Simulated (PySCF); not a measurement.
# C₂H₅BCl₂: one change and its effect

System: C₂H₅BCl₂ (ethyldichloroborane), SMILES CCB(Cl)Cl.
Method of run 1: GIAO PBE0/pcSseg-2 NMR shielding, non-relativistic, gas phase (PySCF 2.14.0).

The geometry comes from this level: PBE0-D3(BJ)/def2-SVP. Text and figures count atoms from 1; the logs count them from 0 in places.

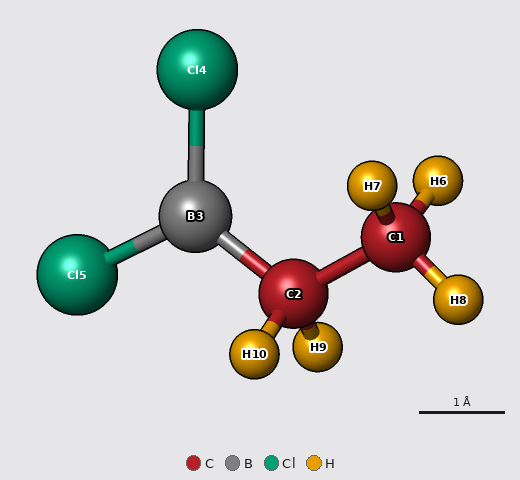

Figure 1. The input geometry (ball-and-stick view, seen at a tilt; atoms are numbered from 1 in the order of the input). Bond lengths as drawn: B–C 1.56 Å, B–Cl 1.75 to 1.76 Å, C–C 1.52 Å and C–H 1.10 to 1.11 Å.

**The input, run 1**
```
{"job": {"kind": "nmr", "xc": "PBE0", "basis": "pcSseg-2", "pop": false}, "charge": 0, "multiplicity": 1}
C     -1.161159     0.214240    -0.350263
C     -0.007786    -0.521528     0.316129
B      1.406762     0.135682     0.246994
Cl     1.705324     1.622253    -0.634286
Cl     2.771429    -0.620173     1.054420
H     -1.326086     1.200550     0.109370
H     -0.963219     0.387496    -1.418670
H     -2.100781    -0.352385    -0.270471
H     -0.217682    -0.716610     1.384377
H      0.115409    -1.536642    -0.109488
```

The first line tells a small driver script what to run in PySCF; the rest is the geometry in Å.

Command:
```bash
OMP_NUM_THREADS=1 python <driver script> task.json out
```

Hardware: 1 CPU thread, shared host.

**Output (run 1)**
```
coarse grid: 9608 points
cycle   1  E = -1024.1663452872  dE =  3.764e-01  |g| = 3.691e-01  |ddm| = 2.079e+00
cycle   2  E = -1024.1619525045  dE =  4.393e-03  |g| = 4.035e-01  |ddm| = 5.593e-01
cycle   3  E = -1024.2019147678  dE = -3.996e-02  |g| = 4.223e-02  |ddm| = 2.831e-01
cycle   4  E = -1024.2022354885  dE = -3.207e-04  |g| = 2.018e-02  |ddm| = 4.895e-02
cycle   5  E = -1024.2023276700  dE = -9.218e-05  |g| = 5.320e-03  |ddm| = 2.027e-02
cycle   6  E = -1024.2023343935  dE = -6.724e-06  |g| = 1.963e-03  |ddm| = 5.532e-03
final grid: 83976 points
cycle   7  E = -1024.2130348708  dE = -7.155e-05  |g| = 8.016e-03  |ddm| = 3.271e-02
cycle   8  E = -1024.2130272639  dE =  7.607e-06  |g| = 9.195e-03  |ddm| = 1.091e-02
cycle   9  E = -1024.2130489107  dE = -2.165e-05  |g| = 1.132e-03  |ddm| = 6.938e-03
cycle  10  E = -1024.2130491111  dE = -2.004e-07  |g| = 3.576e-04  |ddm| = 1.089e-03
cycle  11  E = -1024.2130491421  dE = -3.103e-08  |g| = 6.073e-05  |ddm| = 3.083e-04
cycle  12  E = -1024.2130491430  dE = -9.074e-10  |g| = 1.544e-05  |ddm| = 6.115e-05
converged SCF energy = -1024.2130491430

GIAO shielding tensors (ppm)
atom      isotropic    diamagn.    paramagn.     s11        s22        s33       span
  0 C      172.993     240.794     -67.801    164.987    171.178    182.815     17.828
  1 C      158.588     243.514     -84.927    136.952    161.198    177.613     40.660
  2 B       30.160     193.518    -163.359    -20.549     34.665     76.363     96.912
  3 Cl     671.574    1148.128    -476.554    363.666    734.909    916.146    552.481
  4 Cl     678.883    1146.948    -468.065    392.637    786.182    857.830    465.192
  5 H       30.203      29.694       0.509     26.166     28.707     35.736      9.570
  6 H       30.098      29.812       0.286     25.807     29.188     35.300      9.494
  7 H       30.240      28.539       1.701     25.150     27.970     37.599     12.449
  8 H       29.608      29.648      -0.040     24.474     30.238     34.113      9.639
  9 H       29.720      29.596       0.124     24.665     30.170     34.324      9.659
```

The input of run 2 differs as follows (lines with − go, lines with + come):
```diff
-"xc": "PBE0"
+"xc": "CAM-B3LYP"
```

What does this change do to the results?

The total energies belong to different methods, so their difference says nothing on which is more stable or more accurate. The HOMO goes from −8.92 to −10.32 eV. The LUMO goes from −1.24 to −0.08 eV. Of all shieldings, the largest change is that of B3, by −4.7 ppm. The functional changes from PBE0 to CAM-B3LYP. The number of SCF iterations is the same.

**Output (run 2)**
```
coarse grid: 9608 points
cycle   1  E = -1024.5646008572  dE =  4.815e-01  |g| = 3.782e-01  |ddm| = 2.018e+00
cycle   2  E = -1024.5747828240  dE = -1.018e-02  |g| = 3.692e-01  |ddm| = 5.714e-01
cycle   3  E = -1024.6061741908  dE = -3.139e-02  |g| = 3.544e-02  |ddm| = 2.785e-01
cycle   4  E = -1024.6064339295  dE = -2.597e-04  |g| = 1.748e-02  |ddm| = 3.926e-02
cycle   5  E = -1024.6065098275  dE = -7.590e-05  |g| = 4.715e-03  |ddm| = 1.943e-02
cycle   6  E = -1024.6065162885  dE = -6.461e-06  |g| = 1.363e-03  |ddm| = 4.903e-03
final grid: 83976 points
cycle   7  E = -1024.6148448500  dE = -4.657e-05  |g| = 4.253e-03  |ddm| = 2.467e-02
cycle   8  E = -1024.6148454571  dE = -6.071e-07  |g| = 3.926e-03  |ddm| = 5.080e-03
cycle   9  E = -1024.6148490838  dE = -3.627e-06  |g| = 2.277e-04  |ddm| = 2.576e-03
cycle  10  E = -1024.6148490928  dE = -9.015e-09  |g| = 1.390e-04  |ddm| = 3.111e-04
cycle  11  E = -1024.6148490973  dE = -4.510e-09  |g| = 2.441e-05  |ddm| = 1.299e-04
cycle  12  E = -1024.6148490975  dE = -1.623e-10  |g| = 1.042e-05  |ddm| = 2.983e-05
converged SCF energy = -1024.6148490975

GIAO shielding tensors (ppm)
atom      isotropic    diamagn.    paramagn.     s11        s22        s33       span
  0 C      171.694     237.347     -65.653    163.645    170.192    181.245     17.600
  1 C      157.618     240.262     -82.643    136.330    159.710    176.815     40.485
  2 B       25.484     192.282    -166.798    -27.788     28.958     75.281    103.068
  3 Cl     674.877    1148.308    -473.431    364.735    750.094    909.803    545.069
  4 Cl     681.986    1147.350    -465.364    392.947    802.326    850.685    457.738
  5 H       30.264      29.561       0.703     26.268     28.807     35.717      9.450
  6 H       30.160      29.650       0.510     25.904     29.294     35.283      9.378
  7 H       30.291      28.837       1.454     25.244     28.064     37.564     12.320
  8 H       29.741      29.705       0.037     24.630     30.413     34.181      9.552
  9 H       29.853      29.621       0.232     24.824     30.351     34.384      9.559
```

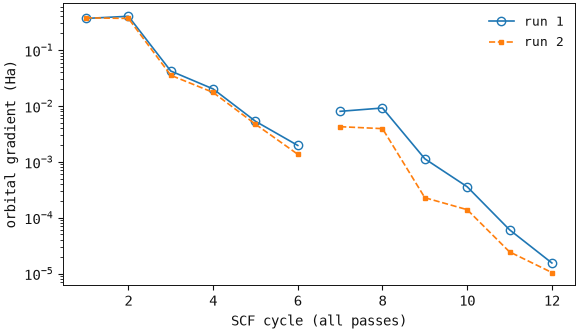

Figure 2. Convergence of the two runs: orbital gradient against the SCF cycle. A break in a curve parts two SCF passes (coarse and final grid). Run 1 takes 12 cycles in all, and run 2 takes 12.

**The two runs side by side**

| quantity | run 1 | run 2 |
| --- | --- | --- |
| outcome | converged | converged |
| total energy (hartree) | −1024.213049 | −1024.614849 |
| HOMO (eV) | −8.92 | −10.32 |
| LUMO (eV) | −1.24 | −0.08 |
| dipole moment (D) | 1.58 | 1.59 |
| shielding of C1 (ppm) | 173.0 | 171.7 |
| shielding of C2 (ppm) | 158.6 | 157.6 |
| shielding of B3 (ppm) | 30.2 | 25.5 |
| shielding of Cl4 (ppm) | 671.6 | 674.9 |
| shielding of Cl5 (ppm) | 678.9 | 682.0 |
| shielding of H9 (ppm) | 29.6 | 29.7 |
| shielding of H10 (ppm) | 29.7 | 29.9 |
| SCF iterations | 12 | 12 |
| basis functions | 264 | 264 |
| wall time (shared host) | 52 s | 70 s |

Hardware for the timed runs behind this: one thread of Arm Neoverse N1. The machines were shared with other jobs.
